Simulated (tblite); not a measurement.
## C$_{4}$H$_{10}$BGa: frequency calculation

- system: C$_{4}$H$_{10}$BGa
- method: GFN2-xTB harmonic vibrations, gas phase (tblite 0.8.0)

It belongs to a series of runs on one base structure; here: H on C replaced by BH2.

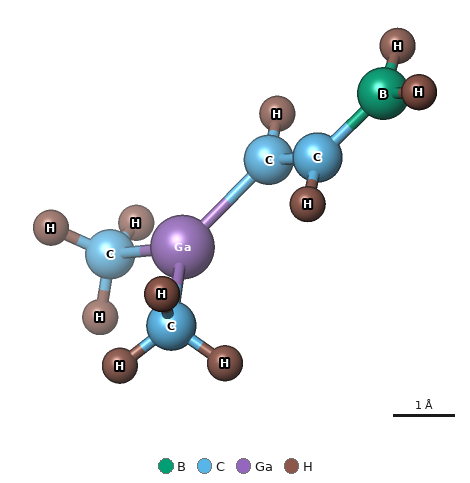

**Figure 1.** The structure (ball-and-stick view, seen at a tilt). Sticks mark near contacts. Bond lengths as drawn: B–C 1.54 Å, B–H 1.17 Å, C–C 1.35 Å, C–Ga 2.04 to 2.05 Å and C–H 1.09 Å.

Input file
```
{"job": {"kind": "ir", "xc": "GFN2-xTB", "basis": "xTB"}, "charge": 0, "multiplicity": 1}
B      3.474903    -0.049335     0.096508
C      1.951419    -0.296193     0.082526
C      1.018925     0.664052    -0.080205
Ga    -0.966456     0.181616    -0.032200
C     -2.402442     1.610970    -0.338404
C     -1.446301    -1.772307     0.342338
H      3.892716     1.019125    -0.134364
H      4.213714    -0.922902     0.344360
H      1.577081    -1.312054     0.232419
H      1.367853     1.687282    -0.228906
H     -3.223109     1.213183    -0.942766
H     -2.001963     2.492468    -0.847405
H     -2.833022     1.943971     0.610859
H     -2.530067    -1.887704     0.434769
H     -0.991564    -2.130588     1.270103
H     -1.109285    -2.432640    -0.461993
```

The first line tells a small driver script what to run in tblite; the rest is the geometry in Å.

Launched with:
```bash
OMP_NUM_THREADS=1 python <driver script> task.json out
```

Log
```
mode    cm-1     km/mol
  1       4.9      0.05
  2      46.2      0.07
  3      68.3      0.33
  4      72.8      0.53
  5      93.0      0.48
  6     107.0      0.08
  7     119.3      3.06
  8     174.9      2.53
  9     192.8      8.44
 10     282.0      6.92
 11     454.3     17.20
 12     510.3     72.28
 13     541.9     52.74
 14     551.6      1.85
 15     579.6     11.23
 16     592.8     66.30
 17     609.5    142.05
 18     644.5    163.09
 19     825.9    155.08
 20     834.4     15.64
 21     991.2     26.11
 22    1027.9     13.05
 23    1142.8     37.15
 24    1206.6    111.12
 25    1262.3      0.90
 26    1272.0      3.98
 27    1293.1     24.77
 28    1444.8      1.14
 29    1450.1      0.20
 30    1453.4      0.83
 31    1456.1      0.51
 32    1551.1    106.87
 33    2629.1    180.39
 34    2660.4    141.90
 35    2921.3     68.03
 36    2927.8     14.05
 37    2933.0     17.40
 38    2934.6     15.21
 39    2937.2     20.84
 40    2937.3     34.34
 41    2941.8     73.43
 42    2943.4     44.62
```

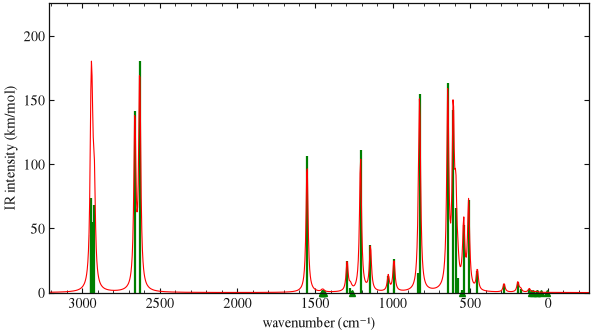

**Figure 2.** Harmonic infrared spectrum, unscaled: sticks (degenerate modes added up, dark ones marked on the axis) with a Lorentzian envelope of 16 cm⁻¹ full width, scaled to the tallest stick. 42 modes from 5 to 2943 cm⁻¹, none imaginary. The strongest line is at 2629 cm⁻¹ (180 km/mol).

Summary

```tsv
quantity	value
outcome	converged
total energy	−435.1425 eV
zero-point energy	73.7990 kcal/mol
hardware	1 CPU thread, shared host
wall time	1.4 s
peak memory	0.18 GiB
```

Hardware used: one thread of Intel Xeon at 2.5 GHz. The machine was shared with other jobs.
